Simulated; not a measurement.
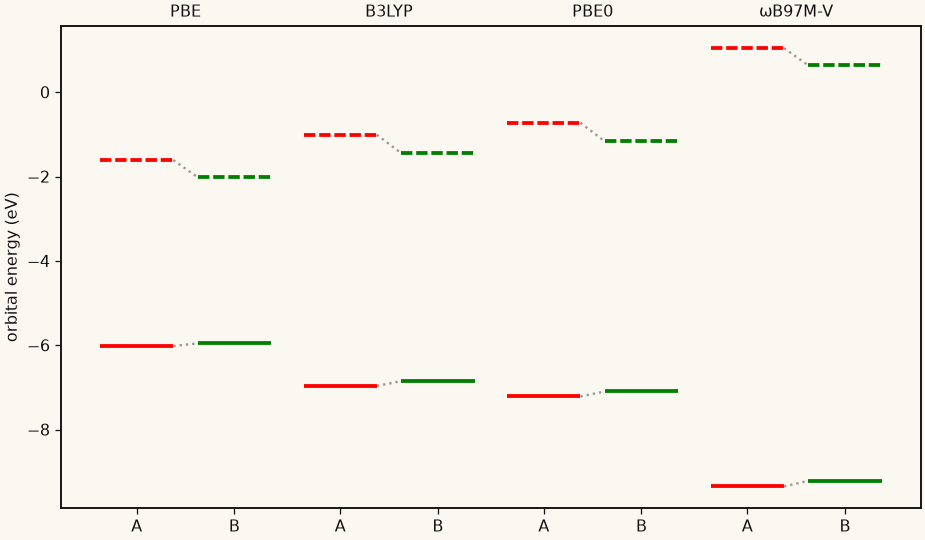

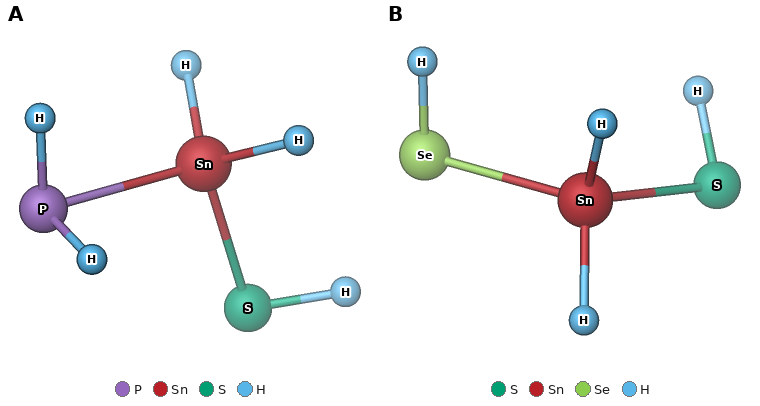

One change: A, SnPH₅S (SMILES [PH2][SnH2][SH]), becomes B, SnH₄SeS (SMILES [SH][SnH2][SeH]). PH₂ on Sn is replaced by SeH. HOMO (solid) and LUMO (dashed) computed in def2-TZVPP at PBE0-D4/def2-TZVP geometries, both minima by their frequencies, gas phase. Empty levels above zero depend strongly on the basis.

**What does the change do to HOMO and LUMO?**

PBE: the HOMO rises by 0.06 eV, the LUMO falls by 0.41 eV, and the separation goes from 4.41 to 3.94 eV. B3LYP: the HOMO rises by 0.11 eV, the LUMO falls by 0.44 eV, and the separation goes from 5.96 to 5.40 eV. PBE0: the HOMO rises by 0.12 eV, the LUMO falls by 0.44 eV, and the separation goes from 6.49 to 5.93 eV. ωB97M-V: the HOMO rises by 0.13 eV, the LUMO falls by 0.41 eV, and the separation goes from 10.39 to 9.85 eV.

**Do the functionals agree on the effect?**

They agree on the direction for both levels; the HOMO shift lies between 0.06 and 0.13 eV and the LUMO shift between −0.44 and −0.41 eV, while the separations themselves differ by up to 6.0 eV between functionals.

Known limits of this run: core potentials past krypton; spin-orbit coupling is left out, and with Sn it can shift these values.
